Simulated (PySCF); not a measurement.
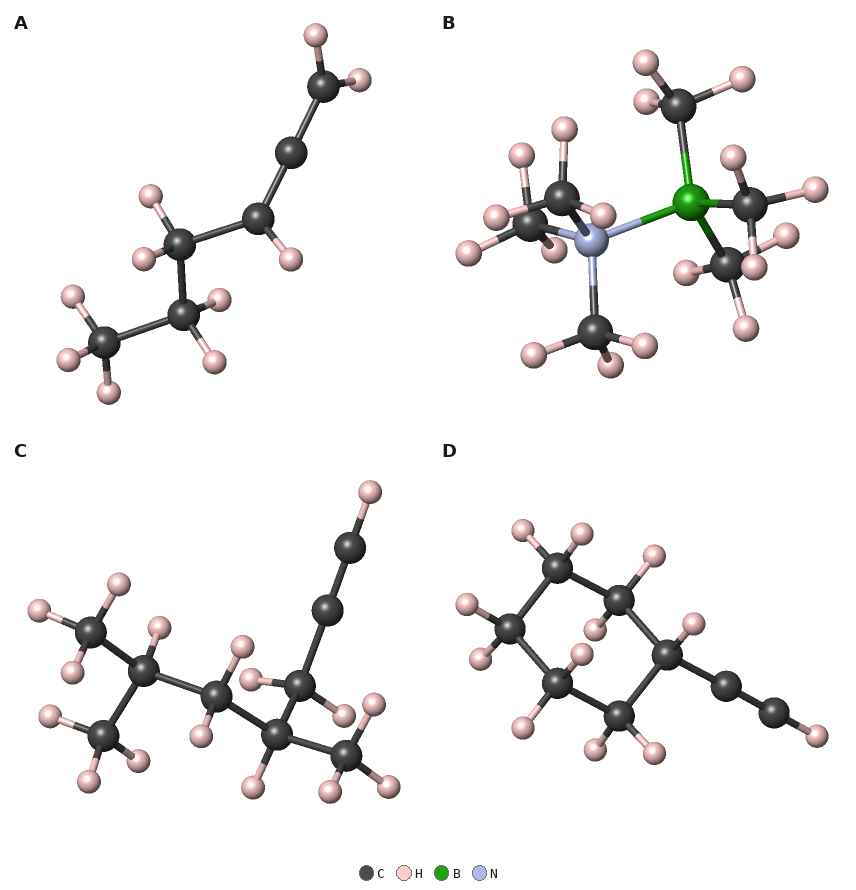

Simulated data, not a measurement (program: PySCF).

Match each picture to its SMILES.
(1) C[B-](C)(C)[N+](C)(C)C
(2) C=C=CCCC
(3) C#CC[C@@H](C)CC(C)C
(4) C#CC1CCCCC1

Answer. A is (2), B is (1), C is (3), D is (4).

Time and hardware: 4 timed runs behind this (inputs of 16 to 26 atoms) needed 25 s to 2.5 min of wall time each, on one thread (processor not recorded).
